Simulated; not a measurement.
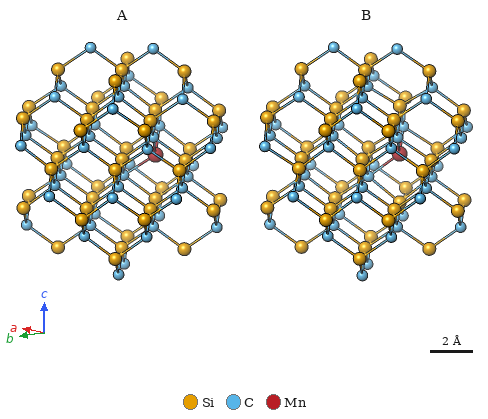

Two geometries of a defect cell of composition Si₃₂C₃₂Mn (cell charge +4), drawn at one scale. One is the start of a relaxation, the other its converged end. A ball-and-stick model of the atoms within 5.8 Å of the atom that moves most (axes of the cell of the calculation (origin shifted)), seen from a free direction.

All numbers below come from an electronic-structure code, DFT, PBEsol, PAW, plane waves. Settings: plane-wave cutoff 420 eV; k-point mesh 1 × 1 × 1; mesh shifted by (0.25, 0.25, 0.25); collinear spin; atoms relaxed in a fixed cell; force threshold 0.03 eV/Å; at most 80 steps.

Which of the two is the end point?

Answer. Structure B is the relaxed one. The largest move is that of a Si atom, 0.22 Å roughly along +b. By element the largest moves are Si 0.22 Å, C 0.09 Å, Mn 0.05 Å. The lattice vectors keep their values. Near-neighbour distances that change, for instance: Mn–Si 2.117 → 2.349 Å, Mn–Si 2.154 → 2.376 Å, C–Si 1.839 → 2.017 Å, Mn–Si 2.200 → 2.376 Å. Bond angles that change, for instance: C–Si–C 107.0° → 118.6°, C–Si–C 107.9° → 118.6°, C–Si–C 108.1° → 118.5°. After 7 geometry steps the energy has fallen by 3.974 eV per cell of the calculation. Largest force component: 7 eV/Å at the start, 0.018 eV/Å at the end.

Limits of the set-up: the cell is charged, on a uniform background, and energies carry no finite-size correction.

Cost: the PBEsol relaxation behind this (65 atoms in its input) took 12 s of wall time on one NVIDIA GB200 GPU, with 8 threads of Arm Neoverse V2. Command: `dft run in.yaml --threads 8 --pin off --max-ram 118750MiB --runs-dir r --events-out ev --progress --plain --backend cuda --devices 0, --max-vram 170GiB`. The host was shared, so the time is rough. The program was a development build.
